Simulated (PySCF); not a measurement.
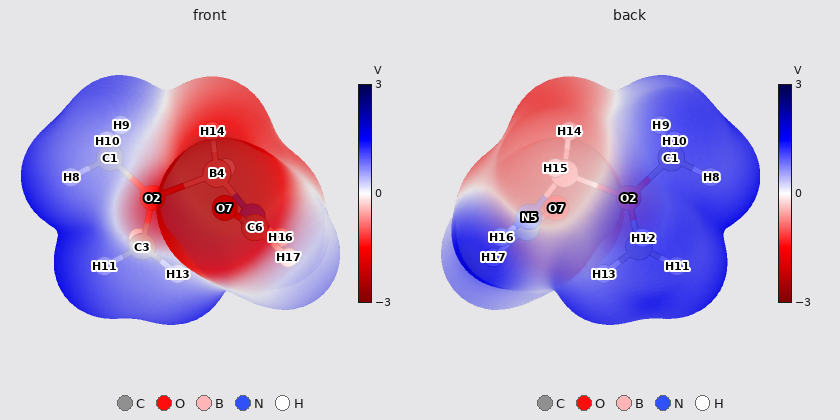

The picture shows: C$_{3}$H$_{10}$BNO$_{2}$ (SMILES C[O+](C)[BH2-]NC=O). The electrostatic potential painted on the density surface at 0.002 e/bohr³, seen from the front and from behind; red is negative and blue positive.

Geometry: PBE0-D3(BJ)/def2-SVP.

Theory: PySCF, PBE0/pcSseg-1, SCF density, gas phase, non-relativistic.

```yaml
atoms:
  - { symbol: C, position_ang: [-1.6398, 0.8100, 0.9466] }
  - { symbol: O, position_ang: [-0.6773, 0.0231, 0.2643] }
  - { symbol: C, position_ang: [-1.2087, -1.0736, -0.4570] }
  - { symbol: B, position_ang: [0.5594, 0.8624, -0.4820] }
  - { symbol: N, position_ang: [1.6765, -0.1125, -0.6327] }
  - { symbol: C, position_ang: [2.4676, -0.5425, 0.3876] }
  - { symbol: O, position_ang: [2.2843, -0.3200, 1.5616] }
  - { symbol: H, position_ang: [-2.2499, 0.1540, 1.5839] }
  - { symbol: H, position_ang: [-1.0838, 1.5256, 1.5614] }
  - { symbol: H, position_ang: [-2.2807, 1.3472, 0.2281] }
  - { symbol: H, position_ang: [-1.7471, -1.7368, 0.2355] }
  - { symbol: H, position_ang: [-1.8822, -0.7226, -1.2565] }
  - { symbol: H, position_ang: [-0.3532, -1.6030, -0.8912] }
  - { symbol: H, position_ang: [0.7436, 1.7545, 0.3201] }
  - { symbol: H, position_ang: [0.0842, 1.1956, -1.5589] }
  - { symbol: H, position_ang: [1.9741, -0.4048, -1.5549] }
  - { symbol: H, position_ang: [3.3357, -1.1592, 0.0357] }
```

Where is the surface potential most negative and most positive?

Answer. The most negative region (about −2.3 V, or −53 kcal/mol for a unit charge) lies over O7, the most positive (about +1.7 V, or +39 kcal/mol for a unit charge) over H16. O7 is a likely acceptor of a hydrogen bond.

Cost: the PBE0/pcSseg-1 NMR shielding run behind this (17 atoms in its input) took 22 s on one thread of Arm Neoverse V2, with a peak memory of 0.78 GiB. The host was shared with other jobs, which can slow a run.
